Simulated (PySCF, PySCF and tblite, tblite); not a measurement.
# C5H6O2: a path driven as rotation about a bond, and NMR exchange, part 2 of 2

PySCF and tblite. Atoms count from 0. Earlier steps stand in the parts before.

## 8. Shieldings, saddle of leg 1: PBE0/pcSseg-1 in acetonitrile

Job settings and geometry (Å):

```
{"job": {"kind": "nmr", "xc": "PBE0", "basis": "pcSseg-1", "solvent": "acetonitrile", "pop": false}, "charge": 0, "multiplicity": 1}
C     -2.003989    -1.072631    -0.178509
C     -0.707929    -0.801605     0.032686
C     -0.142891     0.521970    -0.196390
O     -1.006180     1.489282    -0.623477
C      1.173354     0.835071    -0.059639
C      2.253163    -0.068503     0.342301
O      2.158799    -1.242550     0.629928
H     -2.685864    -0.302286    -0.546800
H     -2.406339    -2.072635    -0.002168
H     -0.002584    -1.559786     0.378348
H     -1.345333     1.977606     0.135029
H      1.460860     1.865541    -0.285015
H      3.254932     0.430526     0.373705
```

Log:

```text
coarse grid: 11328 points
cycle   1  E = -343.9006718008  dE =  1.070e+00  |g| = 9.044e-01  |ddm| = 3.337e+00
cycle   2  E = -343.5677845031  dE =  3.329e-01  |g| = 1.595e+00  |ddm| = 2.262e+00
cycle   3  E = -344.0462322256  dE = -4.784e-01  |g| = 2.000e-01  |ddm| = 1.702e+00
cycle   4  E = -344.0537563933  dE = -7.524e-03  |g| = 6.783e-02  |ddm| = 1.987e-01
cycle   5  E = -344.0544807743  dE = -7.244e-04  |g| = 1.850e-02  |ddm| = 5.913e-02
cycle   6  E = -344.0545547780  dE = -7.400e-05  |g| = 4.035e-03  |ddm| = 1.751e-02
cycle   7  E = -344.0545580053  dE = -3.227e-06  |g| = 1.433e-03  |ddm| = 3.750e-03
final grid: 110688 points
cycle   8  E = -344.1170996031  dE = -1.306e-05  |g| = 1.212e-02  |ddm| = 2.873e-02
cycle   9  E = -344.1170400818  dE =  5.952e-05  |g| = 2.163e-02  |ddm| = 2.605e-02
cycle  10  E = -344.1171280768  dE = -8.799e-05  |g| = 1.937e-03  |ddm| = 1.729e-02
cycle  11  E = -344.1171288303  dE = -7.535e-07  |g| = 3.021e-04  |ddm| = 1.626e-03
cycle  12  E = -344.1171288449  dE = -1.464e-08  |g| = 1.037e-04  |ddm| = 2.912e-04
cycle  13  E = -344.1171288470  dE = -2.107e-09  |g| = 2.355e-05  |ddm| = 8.552e-05
cycle  14  E = -344.1171288472  dE = -1.196e-10  |g| = 8.759e-06  |ddm| = 2.446e-05
converged SCF energy = -344.1171288472

GIAO shielding tensors (ppm)
atom      isotropic    diamagn.    paramagn.     s11        s22        s33       span
  0 C       45.317     253.708    -208.391    -74.984     36.014    174.921    249.905
  1 C       43.514     256.928    -213.414    -71.436     45.986    155.993    227.429
  2 C       10.565     252.101    -241.536    -95.026     21.253    105.468    200.493
  3 O      240.683     393.132    -152.449    175.045    238.069    308.936    133.890
  4 C       64.695     258.656    -193.961    -25.657     87.775    131.966    157.624
  5 C      -12.847     244.369    -257.216   -100.176    -37.256     98.891    199.067
  6 O     -288.319     406.272    -694.591   -889.864   -354.507    379.413   1269.277
  7 H       24.439      30.293      -5.854     21.038     23.327     28.951      7.913
  8 H       24.857      28.375      -3.518     22.533     24.299     27.738      5.205
  9 H       23.122      32.404      -9.282     19.273     21.896     28.198      8.924
 10 H       28.032      32.125      -4.093     21.405     22.668     40.024     18.619
 11 H       25.052      31.569      -6.516     21.711     24.008     29.438      7.726
 12 H       21.575      25.204      -3.629     19.037     21.886     23.801      4.764
```

Wall time 12 s (1 thread of AMD EPYC 7B13, shared host); peak memory 0.83 GiB.

Key values: HOMO -7.19 eV, LUMO -2.27 eV; dipole 3.94 D.

## 9. Shieldings, end: PBE0/pcSseg-1 in acetonitrile

Job settings and geometry (Å):

```
{"job": {"kind": "nmr", "xc": "PBE0", "basis": "pcSseg-1", "solvent": "acetonitrile", "pop": false}, "charge": 0, "multiplicity": 1}
C     -2.020917    -1.162145    -0.155158
C     -0.727074    -0.853331     0.000048
C     -0.224038     0.511598    -0.104720
O     -1.163895     1.426295    -0.369120
C      1.089301     0.859043     0.049133
C      2.199602    -0.038130     0.337804
O      2.161279    -1.241993     0.491235
H     -2.768800    -0.395053    -0.370158
H     -2.361193    -2.196598    -0.069651
H      0.035180    -1.604315     0.215064
H     -0.756642     2.299100    -0.423954
H      1.354598     1.917728    -0.051097
H      3.180256     0.497451     0.417021
```

Log:

```text
coarse grid: 11328 points
cycle   1  E = -343.9180064425  dE =  1.096e+00  |g| = 8.869e-01  |ddm| = 3.334e+00
cycle   2  E = -343.5930518918  dE =  3.250e-01  |g| = 1.571e+00  |ddm| = 2.333e+00
cycle   3  E = -344.0588216108  dE = -4.658e-01  |g| = 1.943e-01  |ddm| = 1.766e+00
cycle   4  E = -344.0660253163  dE = -7.204e-03  |g| = 6.732e-02  |ddm| = 1.918e-01
cycle   5  E = -344.0667493979  dE = -7.241e-04  |g| = 2.022e-02  |ddm| = 5.498e-02
cycle   6  E = -344.0668339735  dE = -8.458e-05  |g| = 4.710e-03  |ddm| = 1.738e-02
cycle   7  E = -344.0668377258  dE = -3.752e-06  |g| = 1.909e-03  |ddm| = 4.640e-03
final grid: 110688 points
cycle   8  E = -344.1286747187  dE = -9.556e-06  |g| = 1.276e-02  |ddm| = 2.979e-02
cycle   9  E = -344.1286056671  dE =  6.905e-05  |g| = 2.310e-02  |ddm| = 2.665e-02
cycle  10  E = -344.1287057874  dE = -1.001e-04  |g| = 1.635e-03  |ddm| = 1.801e-02
cycle  11  E = -344.1287063344  dE = -5.469e-07  |g| = 3.299e-04  |ddm| = 1.411e-03
cycle  12  E = -344.1287063504  dE = -1.601e-08  |g| = 1.191e-04  |ddm| = 3.113e-04
cycle  13  E = -344.1287063532  dE = -2.773e-09  |g| = 3.157e-05  |ddm| = 1.144e-04
cycle  14  E = -344.1287063534  dE = -2.386e-10  |g| = 8.299e-06  |ddm| = 3.549e-05
converged SCF energy = -344.1287063534

GIAO shielding tensors (ppm)
atom      isotropic    diamagn.    paramagn.     s11        s22        s33       span
  0 C       46.463     253.235    -206.772    -74.742     39.002    175.128    249.871
  1 C       47.711     256.017    -208.307    -68.575     53.023    158.685    227.260
  2 C       13.989     253.501    -239.512    -83.662      9.903    115.726    199.388
  3 O      193.764     392.859    -199.095    112.269    220.682    248.342    136.074
  4 C       78.779     261.851    -183.073     -2.314    105.751    132.899    135.214
  5 C       -9.583     244.269    -253.852    -98.455    -28.886     98.592    197.046
  6 O     -246.833     406.543    -653.376   -796.676   -322.644    378.822   1175.499
  7 H       24.490      29.831      -5.341     21.232     23.209     29.029      7.797
  8 H       24.884      28.066      -3.182     22.508     24.228     27.915      5.407
  9 H       23.168      31.976      -8.808     18.812     22.201     28.490      9.678
 10 H       25.675      32.236      -6.561     19.075     23.659     34.291     15.216
 11 H       25.652      32.583      -6.931     23.086     24.291     29.580      6.494
 12 H       21.842      25.480      -3.638     19.103     22.074     24.349      5.246
```

Run time: 11 s. Hardware: 1 thread of AMD EPYC 7B13, shared host; peak memory 0.76 GiB.

In short: HOMO -7.00 eV, LUMO -2.05 eV; dipole 4.71 D.

## 10. Kinetics and line shapes

Job settings and geometry (Å):

```
{"job": {"smiles": "C=CC(O)=CC=O", "charge": 0, "mult": 1, "motion": "rotation", "what": "enol ether", "atoms": [2, 3], "drives": [{"terms": [["t", [1, 2, 3, 10], 0.5], ["t", [4, 2, 3, 10], 0.5]], "by": 180, "n": 12}], "study": "path", "level": {"kind": "nmr", "xc": "PBE0", "basis": "pcSseg-1", "solvent": "acetonitrile"}, "fields": [80, 270, 600], "first": 1, "seed": 605, "refine": {"xc": "PBE0", "basis": "def2-SVP"}, "kind": "path"}, "charge": 0, "multiplicity": 1}
C     -1.976459    -0.976694    -0.113165
C     -0.691043    -0.684546     0.069287
C     -0.091892     0.629538    -0.107428
O     -0.877324     1.687779    -0.384989
C      1.245920     0.855588    -0.001896
C      2.265076    -0.121022     0.293629
O      2.126538    -1.311677     0.478950
H     -2.726710    -0.263364    -0.426292
H     -2.339548    -1.977795     0.037658
H      0.007778    -1.453529     0.361914
H     -1.804023     1.416736    -0.422656
H      1.581200     1.871428    -0.150008
H      3.276098     0.328045     0.347270
```

Log:

```text
stationary points (kcal/mol above the start)
  n  kind          group   xTB      DFT    lowest mode
  0  minimum      C1       0.00     0.00      27.6
  1  saddle       C1       7.21     5.51    -517.6
  2  minimum      Cs      -0.78    -1.74      84.7

GFN2-xTB energies: T/K, barrier G, reaction G (kcal/mol), k forward, k back (1/s)
 150.00     6.56    -0.48        876        350
 200.00     6.59    -0.45   2.64e+05   1.71e+05
 250.00     6.62    -0.41   8.43e+06   7.32e+06
 298.15     6.67    -0.38   8.08e+07   8.45e+07
 350.00     6.72    -0.35   4.67e+08   5.62e+08
 400.00     6.77    -0.32   1.66e+09   2.21e+09
 500.00     6.90    -0.27      1e+10   1.53e+10

PBE0-D3(BJ)/def2-SVP energies: T/K, barrier G, reaction G (kcal/mol), k forward, k back (1/s)
 150.00     5.05    -1.35   1.36e+05    2.9e+03
 200.00     5.08    -1.32   1.16e+07   8.37e+05
 250.00     5.12    -1.29   1.74e+08    2.6e+07
 298.15     5.16    -1.26   1.02e+09   2.45e+08
 350.00     5.21    -1.23   4.06e+09   1.39e+09
 400.00     5.27    -1.20    1.1e+10   4.89e+09
 500.00     5.40    -1.14   4.56e+10   2.89e+10

PBE0/pcSseg-1 + D3(BJ), IEF-PCM acetonitrile energies: T/K, barrier G, reaction G (kcal/mol), k forward, k back (1/s)
 150.00     4.85    -1.44    2.7e+05   4.29e+03
 200.00     4.88    -1.41   1.94e+07   1.12e+06
 250.00     4.92    -1.38   2.62e+08    3.3e+07
 298.15     4.96    -1.34   1.44e+09   2.98e+08
 350.00     5.01    -1.31   5.44e+09   1.65e+09
 400.00     5.06    -1.28   1.43e+10   5.67e+09
 500.00     5.19    -1.23    5.6e+10   3.25e+10
```

Barriers by level (kcal/mol; entropies in cal/(mol K)). Zero-point and thermal terms come from xTB in every row. ΔG‡ leaves symmetry out; the rate counts one path; effective ΔG‡, where given, is the barrier that would give that rate by Eyring's equation alone:

```csv
level,ΔE‡,with zero-point,ΔH‡,ΔS‡,ΔG‡ (298 K),ΔE of reaction,k at 298 K (1/s),effective ΔG‡
GFN2-xTB,7.21,6.46,6.27,-1.3,6.67,-0.78,8.1e+07,6.67
PBE0-D3(BJ)/def2-SVP,5.71,4.96,4.77,-1.3,5.16,-1.65,1e+09,5.16
"PBE0/pcSseg-1 + D3(BJ), IEF-PCM acetonitrile",5.51,4.76,4.56,-1.3,4.96,-1.74,1.4e+09,4.96
```

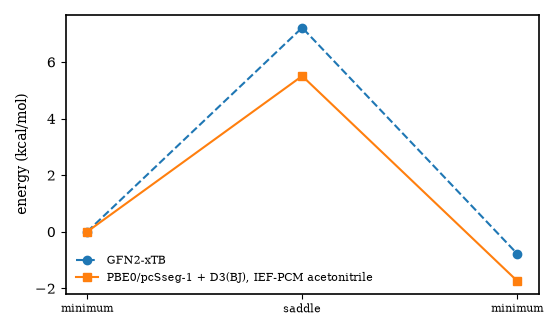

The xTB stationary points, at both levels.

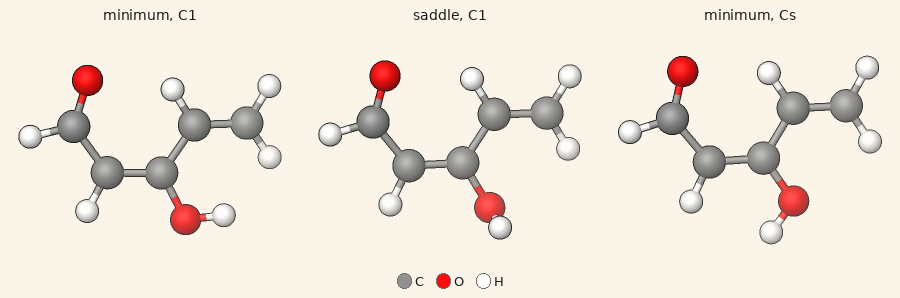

The stationary points in order.

Sites that the driver pairs across this motion, and where their lines would merge (no couplings; faster rotations, inversion at nitrogen or exchange between molecules can average them sooner):

| nucleus | sites: shielding (ppm) | proton frequency (MHz) | spread (Hz) | coalescence (K) | lines at 298 K |
| --- | --- | --- | --- | --- | --- |
| 13C | C0: 52.4; C0 (end): 46.5 | 600 | 899 | not given | – |
| 17O | O6: -252.9; O6 (end): -246.8 | 600 | 491 | not given | – |
| 1H | H10: 25.00; H10 (end): 25.68 | 600 | 405 | not given | – |
| 1H | H7: 24.94; H7 (end): 24.49 | 600 | 271 | not given | – |
| 17O | O3: 196.8; O3 (end): 193.8 | 600 | 250 | not given | – |
| 13C | C5: -11.1; C5 (end): -9.6 | 600 | 227 | not given | – |
| 1H | H9: 22.94; H9 (end): 23.17 | 600 | 136 | not given | – |
| 1H | H11: 25.43; H11 (end): 25.65 | 600 | 130 | not given | – |

A dash: the driver gave no coalescence for this row (it judged the minor form too scarce).

Rows that set an atom against itself at the end compare its shielding in the two forms.

Lines of quadrupolar nuclei are broad, so their coalescence could hardly be seen.

## 11. Results

This closing draws on all 2 parts.

| quantity | value |
| --- | --- |
| barrier (PBE0/pcSseg-1 + D3(BJ), IEF-PCM acetonitrile) | ΔE‡ 5.5, ΔG‡(298 K) 5.0 kcal/mol |
| barrier (GFN2-xTB) | ΔE‡ 7.2 kcal/mol |
| rate at 298 K | 1.4e+09 s⁻¹ |
| end of the path | -1.7 kcal/mol from the start |

In words: DFT puts the top 5.5 kcal/mol above the start (xTB: 7.2); the rate from the DFT barrier is 1.4e+09 s⁻¹ at 298 K. An error of 1.4 kcal/mol changes that rate tenfold.
